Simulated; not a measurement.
# Core levels in a random alloy: Mg7Zr (Zr on 12 % of the Mg sites, one arrangement), part 3 of 4

Wanted: how composition and neighbours shift and broaden the core lines of Mg7Zr (Zr on 12 % of the Mg sites, one arrangement).

DFT, r2SCAN, plane-wave PAW, default files, scalar-relativistic.

So far. Step 3 (Valence states): The largest force component on a free atom is 0.020 eV/Å, so the atoms are at rest for these settings too. At the Fermi level the DOS is 7.53 states/eV a cell.

**4. Core holes**

XPS shifts tell sites apart. Each chosen atom gets a core hole in a self-consistent pass of its own.

File input.yaml:

```yaml
crystal:
  lattice:
    - [-4.7890704451, 2.7649711107, 5.1944149656]
    - [-4.7890704451, 2.7649711107, -5.1944149656]
    - [-3.1927136301, -5.5299422213, 5.1944149656]
  atoms:
    - { symbol: Mg, position: [0.8784391391, 0.6284391391, 0.75] }
    - { symbol: Mg, position: [0.3784391391, 0.1284391391, 0.75] }
    - { symbol: Mg, position: [0.2514687145, 0.7514756666, 0.5000069521] }
    - { symbol: Mg_h, position: [0.7514687145, 0.2514756666, 0.5000069521] }
    - { symbol: Mg_h, position: [0.6166578571, 0.8666578571, 0.25] }
    - { symbol: Mg, position: [0.1166578571, 0.3666578571, 0.25] }
    - { symbol: Mg, position: [0.5014756666, 0.5014687145, -6.9521e-06] }
    - { symbol: Mg, position: [0.0014756666, 0.0014687145, -6.9521e-06] }
    - { symbol: Mg, position: [0.3323197111, 0.3369362729, 0.5046165617] }
    - { symbol: Mg, position: [0.8323197111, 0.8369362729, 0.5046165617] }
    - { symbol: Mg, position: [0.7051038329, 0.4551038329, 0.25] }
    - { symbol: Mg, position: [0.2051038329, 0.9551038329, 0.25] }
    - { symbol: Mg, position: [0.0869362729, 0.5823197111, -0.0046165617] }
    - { symbol: Mg_h, position: [0.5869362729, 0.0823197111, -0.0046165617] }
    - { symbol: Zr_h, position: [0.9609321391, 0.2109321391, 0.75] }
    - { symbol: Zr_h, position: [0.4609321391, 0.7109321391, 0.75] }
kpoints:
  mp_grid: { grid: [4, 4, 4] }
scf:
  occupations: { method: fermi_dirac, width: 0.08 }
  n_extra_bands: 16
hamiltonian:
  xc: r2scan
  pseudopotentials: { kind: paw }
output:
  forces: true
  core_levels:
    shells: { Mg_h: "2p", Zr_h: "3d" }
    counted_from: fermi_level
    add_spin: false
```

Run with:

```bash
$ dft run input.yaml --threads 4 --pin off --max-ram 14336MiB --backend cpu --events-out ev --progress --plain --runs-dir out
```

Numbers of over 12 decimals in the logs are rounded to 6 here.

What it wrote:

```text
[...]
Crystal: 16 atoms, lattice volume = 366.840 Å³
Basis set: ecut = 500 eV, 9277 PW (Γ), exchange–correlation on 240×240×256 points (64 copies of the dense FFT grid, shifted against one another)
Bands: 98, of which v1, the nominal top of the filled ones, is band 82 counted from 1 (81 counted from 0)
Symmetry: 1 space group operations
[...]
k-points: 36 of 64 (time reversal used)
[...]
SCF iter   1: F=—  HF=-35358.603467 eV  |F-HF|=—  |Δ(HF+E_count)|=         —  Δρ=9.21e-3  dr2=6.07e-1  dr2_τ=1.28e-2  ethr=1.77e-3  ⟨swp⟩=6.9  Hψ=13086  notcnv=0  defer=10
[...]
SCF iter   9: F=-35358.646501 eV  HF=-35358.646501 eV  |F-HF|=3.10e-8  |Δ(HF+E_count)|=   2.51e-8  Δρ=1.69e-6  dr2=3.80e-8  dr2_τ=4.11e-10  ethr=6.10e-11  ⟨swp⟩=10.1  Hψ=13345  notcnv=0
SCF 1 converged in 9 iterations: F = -35358.646501 eV  dr2 = 3.80e-8
[...]
── core hole 1/5: 2p of Mg_h 3 ──
── 2p of Mg_h 3: 50.792 eV over the cell without the hole, in 10 iterations ──
── core hole 2/5: 2p of Mg_h 4 ──
── 2p of Mg_h 4: 51.175 eV over the cell without the hole, in 10 iterations ──
── core hole 3/5: 2p of Mg_h 13 ──
── 2p of Mg_h 13: 50.787 eV over the cell without the hole, in 10 iterations ──
── core hole 4/5: 3d of Zr_h 14 ──
── 3d of Zr_h 14: 180.530 eV over the cell without the hole, in 11 iterations ──
── core hole 5/5: 3d of Zr_h 15 ──
── 3d of Zr_h 15: 180.530 eV over the cell without the hole, in 11 iterations ──
SCF converged after 9 iterations
Free energy (F): -35358.646501 eV
[...]
Internal energy: -35358.451810 eV  (E = F + TS)
E sigma→0 (E₀):  -35358.549156 eV
Entropy (-TS):   -0.194691 eV (-12.168 meV/atom)
Fermi energy:    6.605236 eV
[...]
--- Forces (eV/Å), atoms counted from 1 ---
  atom   1  Mg      -0.01284677     0.00741709    -0.00003309
  atom   2  Mg      -0.01284677     0.00741709     0.00003309
  atom   3  Mg       0.01346140    -0.00170366     0.00003469
  atom   4  Mg_h     0.01346140    -0.00170362    -0.00003499
  atom   5  Mg_h    -0.00283476     0.00163666     0.00000001
  atom   6  Mg      -0.00283473     0.00163664     0.00000002
  atom   7  Mg       0.00820615    -0.01080610    -0.00003466
  atom   8  Mg       0.00820613    -0.01080612     0.00003502
  atom   9  Mg      -0.00578842     0.01585415     0.00000055
  atom  10  Mg      -0.00572851     0.01581701     0.00000056
  atom  11  Mg      -0.00387603     0.00219277     0.00000002
  atom  12  Mg      -0.00383708     0.00226026    -0.00000003
  atom  13  Mg      -0.01662427    -0.00291416    -0.00000058
  atom  14  Mg_h    -0.01656215    -0.00294747    -0.00000060
  atom  15  Zr_h     0.02022108    -0.01167460    -0.00000003
  atom  16  Zr_h     0.02022558    -0.01167712    -0.00000001
  max |Σ_I F_I| component: 2.26e-6 eV/Å
--- Band table (eV; the first three rows and the last of 36) ---
  k-point 0: bands = [... 78 lower, 5.3467, 6.0938, 6.4369, 6.7726, 6.9899, 7.0243, 7.3553, 7.4970, ... 12 higher]
  k-point 1: bands = [... 78 lower, 5.7834, 5.9727, 6.3039, 6.4423, 6.8084, 6.8586, 6.8848, 6.8966, ... 12 higher]
  k-point 2: bands = [... 78 lower, 5.7080, 5.7101, 5.8537, 6.0269, 6.1778, 6.3201, 6.3462, 6.5816, ... 12 higher]
  k-point 35: bands = [... 78 lower, 5.8564, 5.9410, 6.3983, 6.4142, 6.8116, 6.8486, 7.0237, 7.3555, ... 12 higher]
--- Core levels from the Fermi level (as output.core_levels.counted_from types it; a hole's nearest image at 7.6 Å) ---
  the holes have no spin, as output.core_levels.add_spin types it
  atom         alike  shell      binding/eV   shift/eV difference/eV images/eV   SCF
  Mg_h 3           1     2p          50.792     +0.000        50.792         –    10
  Mg_h 4           1     2p          51.175     +0.383        51.175         –    10
  Mg_h 13          1     2p          50.787     -0.005        50.787         –    10
  Zr_h 14          1     3d         180.530     +0.000       180.530         –    11
  Zr_h 15          1     3d         180.530     -0.000       180.530         –    11
  the dataset of Mg_h with a 2p hole: scattering error 0.005 eV (0.000 eV in the local channel); free atom: scalar-relativistic, large and small components
  the two lines of Mg_h's 2p: 2p1/2 +0.179 eV and 2p3/2 -0.090 eV off its levels, 1 : 2 in strength
  the dataset of Zr_h with a 3d hole: scattering error 0.000 eV; free atom: scalar-relativistic, large and small components
  the two lines of Zr_h's 3d: 3d3/2 +1.430 eV and 3d5/2 -0.953 eV off its levels, 2 : 3 in strength
```

Wall time 16 min (4 threads of AMD EPYC (Zen 3), shared host); peak memory 2.5 GiB.

This step gave:

```
symmetry operations : 1
```

Each level is the free energy with the hole less that without it. The electron goes to the Fermi level, so the difference is a binding energy from E_F. The hole's nearest image is 7.6 Å away, and the holes carry no spin, so absolute levels are rough.

```
atom  region  shell  level (eV)  shift (eV)     j lines (eV)  doubts
 Mg4       -     2p       50.79       +0.01    50.97 / 50.70       -
 Mg5       -     2p       51.18       +0.39    51.35 / 51.09       -
Mg14       -     2p       50.79       +0.00    50.97 / 50.70       -
Zr15       -     3d      180.53       +0.00  181.96 / 179.58       -
Zr16       -     3d      180.53       +0.00  181.96 / 179.58       -
```

Levels of p, d and f shells are means over their two j lines, weighted by degeneracy; the splitting comes from the atom's own solve. Shifts count from the last listed atom of each element.

The Mg 2p lines of the listed atoms alone (other atoms of the cell aren't counted), as Gaussians 0.5 eV wide, no depth weighting. Table of intensity by Mg 2p level; read off at these points:

```
Mg 2p level (eV)  intensity (%)
          49.750        0.00304
          50.000          0.295
          50.250           7.23
          50.500           46.7
          50.750           94.8
          50.865          100.0
          51.000           92.9
          51.250           56.0
          51.500           19.8
          51.750           3.25
          52.000          0.169
          52.250        0.00233
```

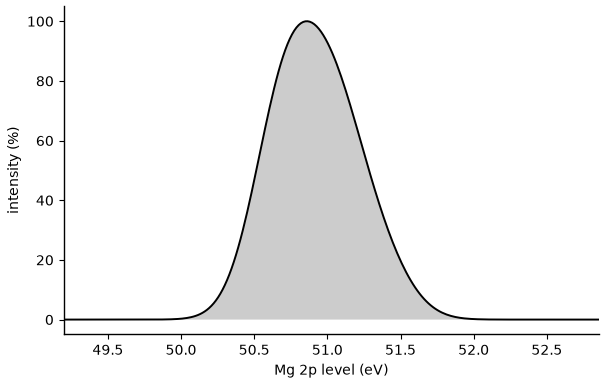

Intensity, plotted against Mg 2p level.

The intensity has structure finer than the step of the table below, so its rows give means over 0.25 eV, whole bins alone (the curve runs from 178 to 183 eV). Peaks (eV: height): 179.586: 100, 181.951: 66.7.

The Zr 3d lines of the listed atoms alone (other atoms of the cell aren't counted), as Gaussians 0.3 eV wide, no depth weighting. The intensity by Zr 3d level; means over each step:

```
Zr 3d level (eV)  intensity (%)
          178.75              0
          179.00         0.0269
          179.25           7.32
          179.50           75.3
          179.75           44.1
          180.00           1.28
          180.25        0.00118
          180.50              0
          180.75              0
          181.00              0
          181.25         2.2e-4
          181.50          0.384
          181.75           21.3
          182.00           55.3
          182.25           8.38
          182.50         0.0506
          182.75              0
```

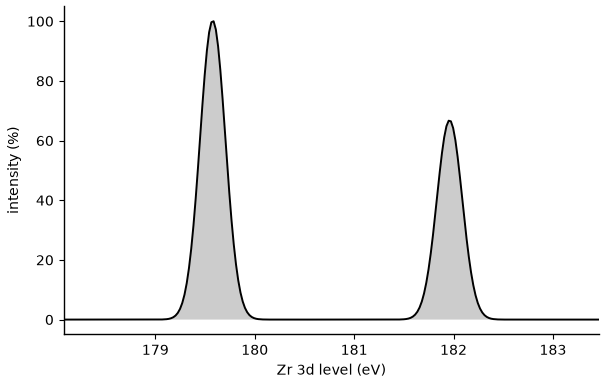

Intensity, plotted against Zr 3d level.

**5. The pure metal: Mg**

System of this step: Mg. It takes space group P6_3/mmc (No. 194, hexagonal). The conventional cell has a = 3.190 Å, b = 3.190 Å, c = 5.190 Å, α = 90.00°, β = 90.00°, γ = 120.00°. Nearest to Mg lie 12 Mg at 3.18 to 3.19 Å.

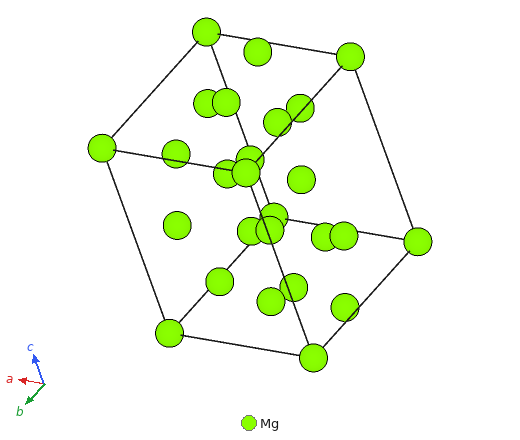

The cell of this step (magnesium green). Some periodic images of atoms are drawn too.

Shifts are quoted against the pure metal, so it gets the same hole in a cell of like size.

File input.yaml:

```yaml
crystal:
  lattice:
    - [-4.785, 2.7626210381, 5.19]
    - [-4.785, 2.7626210381, -5.19]
    - [-3.19, -5.5252420761, 5.19]
  atoms:
    - { symbol: Mg_h, position: [0.875, 0.625, 0.75] }
    - { symbol: Mg, position: [0.375, 0.125, 0.75] }
    - { symbol: Mg, position: [0.25, 0.75, 0.5] }
    - { symbol: Mg, position: [0.75, 0.25, 0.5] }
    - { symbol: Mg, position: [0.625, 0.875, 0.25] }
    - { symbol: Mg, position: [0.125, 0.375, 0.25] }
    - { symbol: Mg, position: [0.5, 0.5, 0.0] }
    - { symbol: Mg, position: [0.0, 0.0, 0.0] }
    - { symbol: Mg, position: [0.3333333333, 0.3333333333, 0.5] }
    - { symbol: Mg, position: [0.8333333333, 0.8333333333, 0.5] }
    - { symbol: Mg, position: [0.7083333333, 0.4583333333, 0.25] }
    - { symbol: Mg, position: [0.2083333333, 0.9583333333, 0.25] }
    - { symbol: Mg, position: [0.0833333333, 0.5833333333, 0.0] }
    - { symbol: Mg, position: [0.5833333333, 0.0833333333, 0.0] }
    - { symbol: Mg, position: [0.9583333333, 0.2083333333, 0.75] }
    - { symbol: Mg, position: [0.4583333333, 0.7083333333, 0.75] }
kpoints:
  mp_grid: { grid: [4, 4, 4] }
scf:
  occupations: { method: fermi_dirac, width: 0.08 }
  n_extra_bands: 19
hamiltonian:
  xc: r2scan
  pseudopotentials: { kind: paw }
output:
  forces: true
  dos:
    projected: true
    de: 0.05
    e_range: [-30, 12]
    method: { smearing: { sigma: 0.1, scheme: gaussian } }
  core_levels:
    shells: { Mg_h: "2p" }
    counted_from: fermi_level
    add_spin: false
```

What it wrote:

```text
[...]
Crystal: 16 atoms, lattice volume = 365.906 Å³
Basis set: ecut = 500 eV, 9257 PW (Γ), exchange–correlation on 240×240×240 points (64 copies of the dense FFT grid, shifted against one another)
Bands: 99, of which v1, the nominal top of the filled ones, is band 80 counted from 1 (79 counted from 0)
Symmetry: 4 space group operations
[...]
k-points: 18 of 64 (time reversal used)
[...]
SCF iter   1: F=—  HF=-30822.486755 eV  |F-HF|=—  |Δ(HF+E_count)|=         —  Δρ=7.36e-3  dr2=6.43e-2  dr2_τ=5.02e-3  ethr=1.77e-3  ⟨swp⟩=8.8  Hψ=7487  notcnv=0  defer=22
[...]
SCF iter   7: F=-30822.555747 eV  HF=-30822.555747 eV  |F-HF|=1.67e-9  |Δ(HF+E_count)|=   3.83e-8  Δρ=1.13e-6  dr2=6.47e-9  dr2_τ=1.00e-10  ethr=3.39e-11  ⟨swp⟩=1.0  Hψ=5012  notcnv=0
SCF 1 converged in 7 iterations: F = -30822.555747 eV  dr2 = 6.47e-9
[...]
── core hole 1/1: 2p of Mg_h 0 ──
── 2p of Mg_h 0: 51.114 eV over the cell without the hole, in 8 iterations ──
SCF converged after 7 iterations
Free energy (F): -30822.555747 eV
[...]
Internal energy: -30822.425651 eV  (E = F + TS)
E sigma→0 (E₀):  -30822.490699 eV
Entropy (-TS):   -0.130096 eV (-8.131 meV/atom)
Fermi energy:    5.700783 eV
[...]
--- Forces (eV/Å), atoms counted from 1 ---
  atom   1  Mg_h    -0.00586016     0.00338336     0.00000000
  atom   2  Mg      -0.00586019     0.00338338    -0.00000000
  atom   3  Mg      -0.00586014     0.00338333    -0.00000000
  atom   4  Mg      -0.00586011     0.00338330     0.00000000
  atom   5  Mg      -0.00586015     0.00338339     0.00000000
  atom   6  Mg      -0.00586018     0.00338334     0.00000000
  atom   7  Mg      -0.00586008     0.00338335     0.00000000
  atom   8  Mg      -0.00586012     0.00338337    -0.00000000
  atom   9  Mg       0.00586014    -0.00338338     0.00000002
  atom  10  Mg       0.00586014    -0.00338338    -0.00000002
  atom  11  Mg       0.00586013    -0.00338335     0.00000000
  atom  12  Mg       0.00586013    -0.00338335     0.00000000
  atom  13  Mg       0.00586017    -0.00338334     0.00000002
  atom  14  Mg       0.00586017    -0.00338334    -0.00000002
  atom  15  Mg       0.00586016    -0.00338337     0.00000002
  atom  16  Mg       0.00586016    -0.00338337    -0.00000002
  max |Σ_I F_I| component: 7.55e-8 eV/Å
--- Band table (eV; the first three rows and the last of 18) ---
  k-point 0: bands = [... 76 lower, 3.5052, 3.7767, 4.4882, 6.7347, 6.7347, 7.0399, 7.0399, 7.4265, ... 15 higher]
  k-point 1: bands = [... 76 lower, 4.0041, 4.2596, 4.7225, 5.4279, 5.5306, 5.8277, 6.4113, 7.0115, ... 15 higher]
  k-point 2: bands = [... 76 lower, 4.4490, 4.4490, 4.6871, 4.6871, 5.3196, 5.3196, 5.3196, 5.3196, ... 15 higher]
  k-point 17: bands = [... 76 lower, 5.3203, 5.3203, 5.9038, 5.9038, 5.9038, 5.9038, 6.4232, 6.4232, ... 15 higher]
[...]
the holes have no spin, as output.core_levels.add_spin types it
  atom         alike  shell      binding/eV   shift/eV difference/eV images/eV   SCF
  Mg_h 0           1     2p          51.114     +0.000        51.114         –     8
[...]
```

Run time: 2.4 min. Hardware: 4 threads; peak memory 2.1 GiB; 7.7 min of CPU time.

This step gave:

```
free energy                                    : -30822.5557 eV
energy at zero smearing                        : -30822.4907 eV
smearing term TS                               : 0.1301 eV
Fermi energy                                   : 5.701 eV
symmetry operations                            : 4
share of occupied states in no projected shell : 0.2878 of the occupied states in the window
DOS at the Fermi level                         : 6.745 states/eV/cell
```

This run's widths, added to any smearing of the DOS itself: Gaussian 0.45 eV, Lorentzian 0.05 eV plus 0.03 an eV of depth. Intensity against binding energy, zero at the Fermi level; values in % of the maximum within 13 eV:

```
binding energy (eV)  21.2 eV  40.8 eV  1486.7 eV  5414.7 eV = 5950 eV
                 -1    0.926     1.02      0.895                0.874
                  0     28.7     36.5       26.8                 25.5
                  1     63.2     80.4       59.1                 56.3
                  2     95.2     98.6       93.2                 91.8
                  3     97.5     92.4       97.0                 96.7
                  4     83.0     75.9       83.1                 83.1
                  5     76.5     69.0       76.8                 77.0
                  6     59.3     53.1       59.5                 59.7
                  7     28.7     25.7       28.8                 28.9
                  8     2.52     2.27       2.52                 2.53
                  9    0.905    0.826      0.907                0.908
```

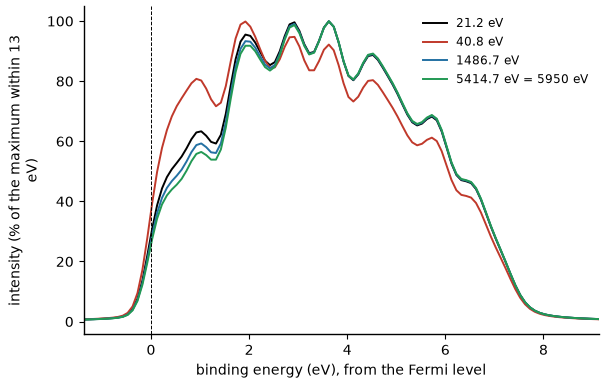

Intensity against binding energy.

The spectra weight each projected shell by its atomic cross section (Dirac–Hartree–Slater) and angular factor, for linear light with the analyser at 10° from the polarisation. Broadening, on top of any smearing of the DOS itself: a Gaussian of 0.45 eV and a Lorentzian of 0.05 eV plus 0.03 times the binding energy (full widths), Fermi edge at 300 K. Curves are cut 10 eV under the photon energy, above any shell that the free atom's threshold puts out of reach, or at the lower edge of the window: 9.2 eV at 21.2 eV, 9.2 eV at 40.8 eV, 9.2 eV at 1486.7 eV, 9.2 eV at 5414.7 eV and 9.2 eV at 5950 eV. Dipole terms alone, which is rough above 3 keV; no background, satellites or final-state effects.

Share of each shell in the spectrum's area (%), by photon energy:

```
 shell  21.2 eV  40.8 eV  1486.7 eV  5414.7 eV  5950 eV
 Mg 3s     96.4     86.3       98.3       99.6     99.7
Mg 3p*      3.6     13.7        1.7        0.4      0.3
```

Cross sections used, in Mb an electron:

```
 shell  21.2 eV  40.8 eV  1486.7 eV  5414.7 eV  5950 eV
 Mg 3s     0.12    0.085     1.8e-4     6.3e-6   4.8e-6
Mg 3p*    0.039    0.047     1.3e-5     1.3e-7   9.1e-8
```

Each level is the free energy with the hole less that without it. The electron goes to the Fermi level, so the difference is a binding energy from E_F. The hole's nearest image is 7.6 Å away, and the holes carry no spin, so absolute levels are rough.

```
atom  region  shell  level (eV)  shift (eV)   j lines (eV)  doubts
 Mg1     Mg1     2p       51.11           -  51.29 / 51.02       -
```

Levels of p, d and f shells are means over their two j lines, weighted by degeneracy; the splitting comes from the atom's own solve. 

At the Fermi level the DOS is 6.74 states/eV a cell.

[end of part 3 of 4]

[Logs are printed without paths, hosts, clocks, repeated set-up lines and the standing remarks that a program may print on its own settings, such as how far it seeks lower states.]

[Hosts, paths, dates, database ids (printed as entryN), source tags and the programs' standing remarks are cut or masked in the printed files.]

[Maps of the electrostatic potential energy from the program leave out the sawtooth potential of an applied field or a dipole correction, so their vacuum need not be flat; work functions include it.]
